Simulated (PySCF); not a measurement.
# C5H11N: spin–spin coupling calculation

C5H11N (2-methylpyrrolidine), computed with PBE0/cc-pVDZ indirect spin-spin coupling, non-relativistic, IEF-PCM acetonitrile (PySCF 2.14.0).

The geometry comes from this level: GFN2-xTB. It belongs to a series of runs on one base structure; here: solvent acetonitrile; PBE0/cc-pVDZ; level_shift 0.3; guess atom. Figures and captions count atoms from 1; the log counts them from 0 in places.

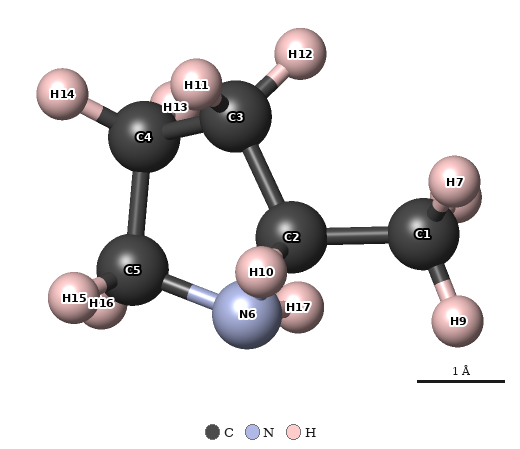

Fig. 1: The structure as given in the input (ball-and-stick view, seen at a tilt; atoms are numbered from 1 in the order of the input). Bond lengths as drawn: C–C 1.52 to 1.56 Å, C–H 1.09 to 1.10 Å, C–N 1.45 to 1.46 Å and H–N 1.02 Å.

**The input**
```
{"job": {"kind": "j", "xc": "PBE0", "basis": "cc-pVDZ", "solvent": "acetonitrile", "scf": {"level_shift": 0.3, "guess": "atom"}}, "charge": 0, "multiplicity": 1}
C      2.058657     0.173792    -0.296263
C      0.740420    -0.115953     0.403391
C     -0.267992     1.066629     0.329801
C     -1.590751     0.426429    -0.112758
C     -1.339355    -1.074104     0.111202
N      0.070747    -1.282468    -0.166371
H      2.572872     0.996685     0.194140
H      1.887044     0.443457    -1.337500
H      2.696837    -0.705835    -0.266177
H      0.938470    -0.353622     1.456443
H     -0.365837     1.545524     1.303018
H      0.069608     1.818049    -0.383570
H     -1.773617     0.614760    -1.172318
H     -2.446275     0.790566     0.451869
H     -1.513530    -1.329010     1.161059
H     -1.960169    -1.716048    -0.512586
H      0.215873    -1.286820    -1.173290
```

The first line tells a small driver script what to run in PySCF; the rest is the geometry in Å.

Command:
```bash
OMP_NUM_THREADS=1 python <driver script> task.json out
```

**Output**
```
final grid: 126128 points
cycle   1  E = -251.4941494197  dE =  1.780e+00  |g| = 6.831e-01  |ddm| = 7.716e+00
cycle   2  E = -251.5789489806  dE = -8.480e-02  |g| = 3.936e-01  |ddm| = 2.154e+00
cycle   3  E = -251.6122389158  dE = -3.329e-02  |g| = 7.339e-02  |ddm| = 5.372e-01
cycle   4  E = -251.6136568306  dE = -1.418e-03  |g| = 2.515e-02  |ddm| = 1.489e-01
cycle   5  E = -251.6138117221  dE = -1.549e-04  |g| = 3.928e-03  |ddm| = 4.867e-02
cycle   6  E = -251.6138190845  dE = -7.362e-06  |g| = 1.360e-03  |ddm| = 1.424e-02
cycle   7  E = -251.6138201614  dE = -1.077e-06  |g| = 5.478e-04  |ddm| = 5.901e-03
cycle   8  E = -251.6138203613  dE = -1.998e-07  |g| = 2.054e-04  |ddm| = 2.502e-03
cycle   9  E = -251.6138203992  dE = -3.791e-08  |g| = 8.513e-05  |ddm| = 1.148e-03
cycle  10  E = -251.6138204065  dE = -7.299e-09  |g| = 3.814e-05  |ddm| = 5.025e-04
cycle  11  E = -251.6138204080  dE = -1.498e-09  |g| = 1.717e-05  |ddm| = 2.227e-04
cycle  12  E = -251.6138204083  dE = -3.184e-10  |g| = 8.200e-06  |ddm| = 9.950e-05
level shift removed, Fock matrix diagonalised once more
converged SCF energy = -251.6138204083

Indirect spin-spin couplings (Hz)
  i      j    bonds     total        FC       PSO       DSO        SD
  0 C    1 C    1     50.654    50.919    -0.499     0.233         -
  0 C    2 C    2     -0.108     0.018    -0.142     0.016         -
  0 C    3 C    3      1.303     1.314     0.041    -0.052         -
  0 C    4 C    3      3.965     4.010     0.033    -0.077         -
  0 C    5 N    2     -0.636    -0.750     0.097    -0.006     0.023
  0 C    6 H    1    131.726   130.196     0.828     0.702         -
  0 C    7 H    1    130.152   128.610     0.795     0.747         -
  0 C    8 H    1    129.887   128.337     0.839     0.711         -
  0 C    9 H    2     -1.762    -1.726     0.079    -0.115         -
  0 C   10 H    3      1.558     1.651     0.141    -0.234         -
  0 C   11 H    3      5.336     5.242    -0.096     0.190         -
  0 C   12 H    4     -0.176    -0.131     0.095    -0.140         -
  0 C   13 H    4     -0.342    -0.246     0.255    -0.351         -
  0 C   14 H    4     -0.304    -0.209     0.230    -0.325         -
  0 C   15 H    4      0.153     0.248     0.242    -0.337         -
  0 C   16 H    3      3.789     3.707    -0.105     0.187         -
  1 C    2 C    1     49.142    49.164    -0.289     0.267         -
  1 C    3 C    2      1.737     1.805    -0.110     0.042         -
  1 C    4 C    2     -0.886    -0.696    -0.230     0.040         -
  1 C    5 N    1     -9.142    -8.752     0.301    -0.113    -0.578
  1 C    6 H    2     -1.571    -1.594     0.063    -0.040         -
  1 C    7 H    2     -2.876    -2.862     0.017    -0.031         -
  1 C    8 H    2     -2.728    -2.728     0.046    -0.046         -
  1 C    9 H    1    148.070   146.817     0.041     1.212         -
  1 C   10 H    2     -1.404    -1.375    -0.040     0.011         -
  1 C   11 H    2     -1.031    -1.062     0.018     0.013         -
  1 C   12 H    3      0.120     0.181     0.122    -0.183         -
  1 C   13 H    3      4.381     4.499     0.223    -0.341         -
  1 C   14 H    3      0.230     0.265    -0.067     0.032         -
  1 C   15 H    3      7.809     7.984     0.320    -0.495         -
  1 C   16 H    2     -1.461    -1.415     0.103    -0.149         -
  2 C    3 C    1     54.972    55.002    -0.260     0.230         -
  2 C    4 C    2      1.094     1.161    -0.105     0.038         -
  2 C    5 N    2     -0.033    -0.229     0.174    -0.007     0.030
  2 C    6 H    3      0.818     0.793    -0.019     0.044         -
  2 C    7 H    3      2.675     2.686    -0.089     0.078         -
  2 C    8 H    3      7.489     7.630     0.263    -0.404         -
  2 C    9 H    2      1.383     1.453    -0.055    -0.015         -
  2 C   10 H    1    139.287   137.733     0.618     0.936         -
  2 C   11 H    1    141.444   139.892     0.589     0.963         -
  2 C   12 H    2     -2.096    -2.060     0.053    -0.088         -
  2 C   13 H    2     -0.616    -0.578     0.102    -0.141         -
  2 C   14 H    3      1.335     1.325     0.070    -0.060         -
  2 C   15 H    3      5.161     5.296     0.316    -0.452         -
  2 C   16 H    3     -0.435    -0.337     0.057    -0.155         -
  3 C    4 C    1     46.336    46.473    -0.372     0.235         -
  3 C    5 N    2     -0.038    -0.353     0.266    -0.008     0.057
  3 C    6 H    4     -0.233    -0.173     0.207    -0.267         -
  3 C    8 H    4      0.289     0.371     0.242    -0.323         -
  3 C    9 H    3      0.244     0.294     0.188    -0.237         -
  3 C   10 H    2     -1.429    -1.382     0.066    -0.113         -
  3 C   11 H    2     -2.026    -2.016     0.091    -0.101         -
  3 C   12 H    1    140.555   139.002     0.624     0.928         -
  3 C   13 H    1    137.689   136.169     0.630     0.891         -
  3 C   14 H    2      0.744     0.828     0.000    -0.085         -
  3 C   15 H    2     -0.086    -0.015     0.085    -0.157         -
  3 C   16 H    3     -0.222    -0.181     0.011    -0.052         -
  4 C    5 N    1     -9.260    -8.763     0.191    -0.101    -0.587
  4 C    6 H    4      0.652     0.750     0.258    -0.357         -
  4 C    7 H    4     -0.267    -0.205     0.152    -0.214         -
  4 C    8 H    4     -0.389    -0.303     0.222    -0.308         -
  4 C    9 H    3     -0.044     0.034    -0.011    -0.067         -
  4 C   10 H    3      0.647     0.745     0.106    -0.204         -
  4 C   11 H    3      3.400     3.512     0.270    -0.383         -
  4 C   12 H    2     -2.024    -1.954    -0.007    -0.063         -
  4 C   13 H    2     -0.747    -0.728     0.092    -0.111         -
  4 C   14 H    1    148.136   146.901     0.221     1.014         -
  4 C   15 H    1    138.858   137.663     0.234     0.961         -
  4 C   16 H    2     -1.643    -1.532     0.131    -0.242         -
  5 N    6 H    3     -4.246    -4.313    -0.098     0.173    -0.008
  5 N    7 H    3     -0.858    -0.846    -0.032    -0.008     0.027
  5 N    8 H    3     -0.702    -0.672    -0.015    -0.041     0.026
  5 N    9 H    2     -4.150    -4.158    -0.017    -0.006     0.030
  5 N   10 H    3     -0.540    -0.623    -0.087     0.155     0.015
  5 N   11 H    3     -0.053    -0.139    -0.039     0.118     0.007
  5 N   12 H    3      0.194     0.113     0.011     0.045     0.024
  5 N   13 H    3     -1.109    -1.246    -0.064     0.191     0.010
  5 N   14 H    2     -2.997    -2.940    -0.093     0.021     0.014
  5 N   15 H    2     -0.994    -0.921    -0.126     0.058    -0.005
  5 N   16 H    1    -67.255   -64.524    -2.308    -0.449     0.026
  6 H    7 H    2    -11.730   -11.247     1.993    -2.476         -
  6 H    8 H    2    -11.736   -11.214     2.075    -2.597         -
  6 H    9 H    3      2.235     2.240     0.195    -0.200         -
  6 H   10 H    4     -0.235    -0.213     0.006    -0.028         -
  6 H   12 H    5     -0.263     0.006     0.672    -0.940         -
  6 H   13 H    5     -0.159     0.159     0.826    -1.144         -
  6 H   14 H    5     -0.361    -0.029     0.826    -1.158         -
  6 H   15 H    5     -0.197     0.231     1.050    -1.478         -
  6 H   16 H    4     -0.869    -0.364     1.149    -1.654         -
  7 H    8 H    2    -10.916   -10.442     1.985    -2.459         -
  7 H    9 H    3      7.912     8.853     1.796    -2.736         -
  7 H   10 H    4     -0.621    -0.188     0.944    -1.377         -
  7 H   11 H    4      0.196    -0.299    -1.089     1.584         -
  7 H   13 H    5     -0.306     0.041     0.821    -1.168         -
  7 H   14 H    5     -0.295     0.129     1.009    -1.433         -
  7 H   15 H    5     -0.330    -0.079     0.593    -0.845         -
  7 H   16 H    4      0.389    -0.230    -1.348     1.967         -
  8 H    9 H    3      1.876     1.930     0.245    -0.299         -
  8 H   10 H    4     -0.699    -0.229     1.109    -1.579         -
  8 H   12 H    5     -0.351    -0.039     0.750    -1.062         -
  8 H   14 H    5     -0.332    -0.038     0.723    -1.017         -
  8 H   15 H    5     -0.329    -0.015     0.799    -1.113         -
  9 H   10 H    3      5.680     5.333    -0.473     0.821         -
  9 H   11 H    3      3.829     4.580     1.387    -2.137         -
  9 H   12 H    4     -0.936    -0.306     1.390    -2.020         -
  9 H   13 H    4     -0.685    -0.347     0.733    -1.071         -
  9 H   15 H    4     -1.083    -0.446     1.280    -1.917         -
  9 H   16 H    3      8.213     9.321     2.177    -3.285         -
 10 H   11 H    2    -11.664   -11.277     1.663    -2.050         -
 10 H   12 H    3      5.318     6.126     1.533    -2.341         -
 10 H   13 H    3      6.164     5.993    -0.165     0.335         -
 10 H   14 H    4     -0.187    -0.187    -0.020     0.020         -
 10 H   15 H    4     -1.107    -0.491     1.320    -1.936         -
 10 H   16 H    4     -1.007    -0.281     1.522    -2.249         -
 11 H   12 H    3      7.754     7.510    -0.310     0.554         -
 11 H   13 H    3      0.737     1.296     1.074    -1.632         -
 11 H   14 H    4     -0.972    -0.360     1.362    -1.974         -
 11 H   16 H    4     -0.328    -0.186     0.187    -0.330         -
 12 H   13 H    2    -11.112   -10.671     1.767    -2.208         -
 12 H   14 H    3      7.420     8.339     1.719    -2.638         -
 12 H   15 H    3      4.325     4.231     0.009     0.085         -
 13 H   14 H    3      3.340     3.222    -0.009     0.126         -
 13 H   15 H    3     -0.037     0.327     0.801    -1.165         -
 13 H   16 H    4     -1.063    -0.385     1.363    -2.042         -
 14 H   15 H    2    -10.874   -10.380     1.640    -2.133         -
 14 H   16 H    3      9.811    10.947     2.316    -3.452         -
 15 H   16 H    3      3.475     3.399     0.070     0.007         -
```

**Key numbers**

```tsv
quantity	value
outcome	converged
total energy	−251.613820 hartree
HOMO	−6.37 eV
LUMO	1.97 eV
dipole moment	1.39 D
hardware	1 CPU thread, shared host
wall time	22 s
peak memory	0.78 GiB
```

**Remarks**

Settings chosen away from the usual ones: solvent acetonitrile; PBE0/cc-pVDZ; level_shift 0.3; guess atom.

Hardware: one thread of Intel Xeon Platinum 8488C. The machine was shared with other jobs.
